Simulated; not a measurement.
# Calculations on CH₆BN₃O

## 1. Relaxation

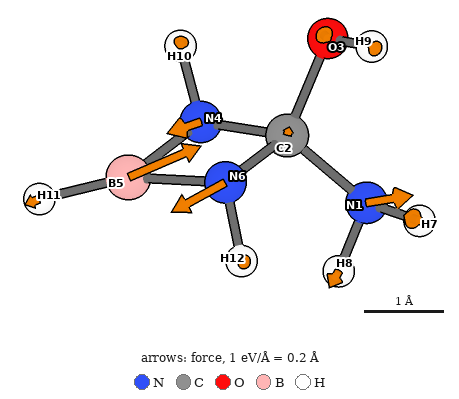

Starting geometry of CH6BN3O with the computed forces as orange arrows. A ball-and-stick model, seen face on.

The run was meant to prepare an end point of a later path (inversion) calculation, from a guessed geometry; whether the relaxed structure still is that end point isn't judged here.

These are results of RKS PBE/def2-SVP, not measurements. (no spin polarisation; force threshold 0.015 eV/Å; at most 40 steps)

**Is this structure relaxed? If not, where do the atoms go?**

It isn't relaxed: the largest force vector, on B5, is 5.12 eV/Å. The final displacements have little in common with the starting forces (cosine between the two patterns 0.10). The atom that moves furthest after the best rigid fit is H9 (0.88 Å). By element the largest moves are H 0.88 Å, O 0.40 Å, B 0.17 Å, N 0.16 Å, C 0.13 Å. Among the contacts that change: B5–N6 1.562 → 1.452 Å, N4–B5 1.539 → 1.430 Å, C2–N6 1.434 → 1.509 Å, N1–H7 1.083 → 1.026 Å. Bond angles that change, for instance: B5–N4–H10 112.7° → 140.4°, B5–N6–H12 104.7° → 131.6°, C2–N6–H12 111.3° → 121.6°. Among other motions, torsion angles change about C2–O3 by about 90°. The energy falls by 118.4 kJ/mol in 15 accepted moves (16 points after the start). Largest force component: 4.6 eV/Å at the start, 0.012 eV/Å at the end. The line search rejected the trial step at point 13 of the run, counted from 0. The run took 29 s on 2 threads of Intel(R) Xeon(R) 6975P-C (Granite Rapids) (shared host), peak memory 0.17 GiB.

## 2. Relaxation

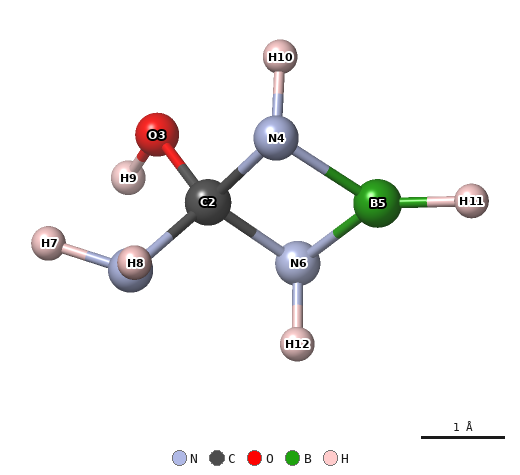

This is the input geometry for a relaxation of CH₆BN₃O. A ball-and-stick model, seen at a tilt.

The run was meant to prepare an end point of a later path (inversion) calculation, from a guessed geometry; whether the relaxed structure still is that end point isn't judged here.

Level of theory: RKS PBE/def2-SVP.

The input:
```yaml
crystal:
  periodic: [false, false, false]
  atoms:
    - { symbol: "N", position_ang: [-1.5102, 0.4014, 0.0407] }
    - { symbol: C, position_ang: [-0.1034, 0.3926, 0.195] }
    - { symbol: O, position_ang: [0.3946, 1.6643, 0.4912] }
    - { symbol: "N", position_ang: [0.3543, -0.5819, 1.1618] }
    - { symbol: B, position_ang: [1.0644, -1.3369, 0.024] }
    - { symbol: "N", position_ang: [0.5843, -0.1892, -0.9203] }
    - { symbol: H, position_ang: [-1.87344, 1.37614, 0.34049] }
    - { symbol: H, position_ang: [-1.97034, -0.26124, 0.62535] }
    - { symbol: H, position_ang: [0.2873, 2.2491, -0.253] }
    - { symbol: H, position_ang: [1.0008, -0.2064, 1.8458] }
    - { symbol: H, position_ang: [1.7112, -2.3058, -0.0228] }
    - { symbol: H, position_ang: [-0.07, -0.6421, -1.5675] }
basis:
  gaussian: { orbitals: def2-SVP }
hamiltonian:
  xc: pbe
relax:
  f_tol: 0.015
  max_steps: 40
```

Run as
```bash
dft run input.yaml --threads 2 --pin off --max-ram 3072MiB --backend cpu --events-out ev --progress --plain --runs-dir out
```

Predict the outcome.

The energy falls by 25.6 kcal/mol in 11 accepted moves (13 points after the start). The largest force component goes from 4.6 to 0.0089 eV/Å. The line search rejected the trial steps at points 7, 11 of the run, counted from 0. The largest move after the best rigid fit is that of H7, 0.67 Å. Largest moves by element: H 0.67 Å, N 0.31 Å, O 0.25 Å, B 0.11 Å, C 0.06 Å. Near-neighbour distances that change, for instance: B5–N6 1.562 → 1.436 Å, N4–B5 1.539 → 1.449 Å, N1–H7 1.083 → 1.028 Å, B5–H11 1.166 → 1.210 Å. Bond angles that change, for instance: B5–N6–H12 104.7° → 138.4°, B5–N4–H10 112.7° → 131.1°, C2–N6–H12 111.3° → 124.3°. Among other motions, torsion angles change about N1–C2 by about 55°, C2–O3 by about 25°.

Step by step:

```json
{"step": "0", "E − E(0), kcal/mol": "0.00", "largest force component, eV/Å": "4.5515", "note": ""}
{"step": "1", "E − E(0), kcal/mol": "-14.37", "largest force component, eV/Å": "2.1118", "note": ""}
{"step": "2", "E − E(0), kcal/mol": "-19.99", "largest force component, eV/Å": "1.4665", "note": ""}
{"step": "3", "E − E(0), kcal/mol": "-22.91", "largest force component, eV/Å": "0.4969", "note": ""}
{"step": "4", "E − E(0), kcal/mol": "-23.48", "largest force component, eV/Å": "0.9176", "note": ""}
{"step": "5", "E − E(0), kcal/mol": "-23.98", "largest force component, eV/Å": "0.7238", "note": ""}
{"step": "6", "E − E(0), kcal/mol": "-24.75", "largest force component, eV/Å": "0.5980", "note": ""}
{"step": "7", "E − E(0), kcal/mol": "-24.55", "largest force component, eV/Å": "0.6502", "note": "rejected"}
{"step": "8", "E − E(0), kcal/mol": "-25.41", "largest force component, eV/Å": "0.3630", "note": ""}
{"step": "9", "E − E(0), kcal/mol": "-25.52", "largest force component, eV/Å": "0.0942", "note": ""}
{"step": "10", "E − E(0), kcal/mol": "-25.58", "largest force component, eV/Å": "0.0666", "note": ""}
{"step": "11", "E − E(0), kcal/mol": "-25.56", "largest force component, eV/Å": "0.1223", "note": "rejected"}
{"step": "12", "E − E(0), kcal/mol": "-25.59", "largest force component, eV/Å": "0.0178", "note": ""}
{"step": "13", "E − E(0), kcal/mol": "-25.59", "largest force component, eV/Å": "0.0089", "note": ""}
```

Final geometry:

```xyz
12

N    -1.4825    0.6293    0.0957
C    -0.0560    0.4281    0.1781
O     0.5597    1.6785    0.3004
N     0.5006   -0.4922    1.1987
B     0.9985   -1.3129    0.1135
N     0.4354   -0.4575   -0.8936
H    -1.8070    1.1046    0.9481
H    -1.9647   -0.2765    0.0514
H     0.0866    2.2654   -0.3217
H     0.9672   -0.1185    2.0272
H     1.6320   -2.3434    0.0737
H    -0.0001   -0.5449   -1.8109
```

The end point in the same view:

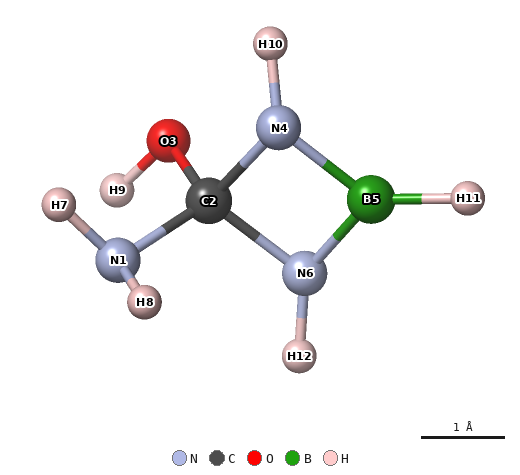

## 3. Path

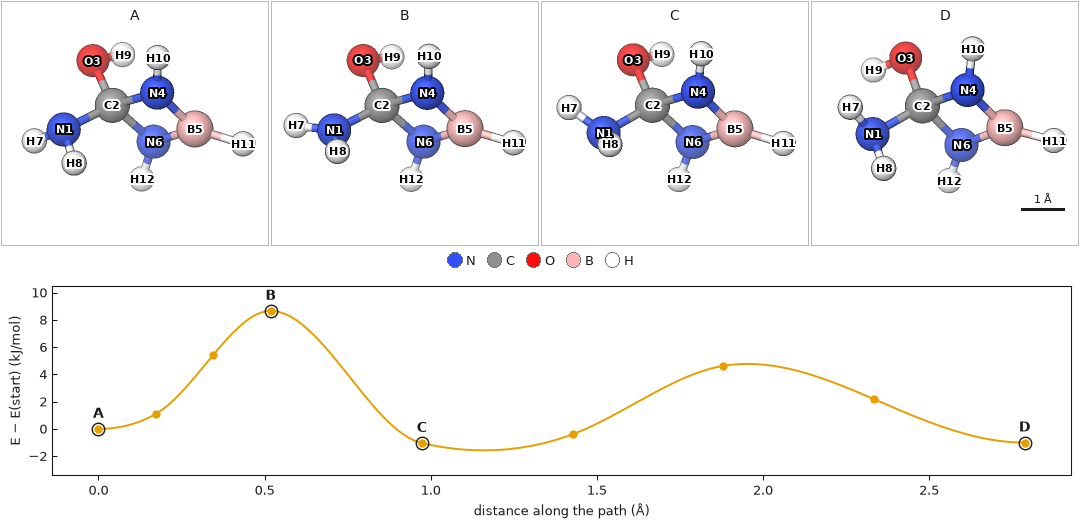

A nudged-elastic-band calculation for CH₆BN₃O. Images are numbered from 0 (start) to 8 (end). Frames A to D are images 0, 3, 4, 8. A ball-and-stick model, seen face on.

The calculation used RKS PBE/def2-SVP. Set-up: 7 movable images; climbing image; force threshold 0.03 eV/Å; iteration limit 60; starting path by image-dependent pair potential.

Q: Describe the mechanism and the energy profile.

A: The path has more than one stage, and so few images may leave a stage unresolved. No bond forms or breaks between the ends. Among the angles between lasting bonds that change up to the highest image: H7–N1–H8 110.8° → 120.8°, C2–N1–H8 111.5° → 119.8°. The energy climbs by 8.7 kJ/mol to image 3 and then falls by 9.7 kJ/mol, so the end point sits at −1.0 kJ/mol. The profile has 2 maxima (images 3, 6) with a dip at image 4 (−1.0 kJ/mol), so the process runs in steps. The band converged in 11 iterations. The largest component of the band force went from 0.95 to 0.026 eV/Å. The climbing image converged on the top of the path. Its vibrational analysis gives one imaginary mode (512i cm⁻¹), as a transition state must have.
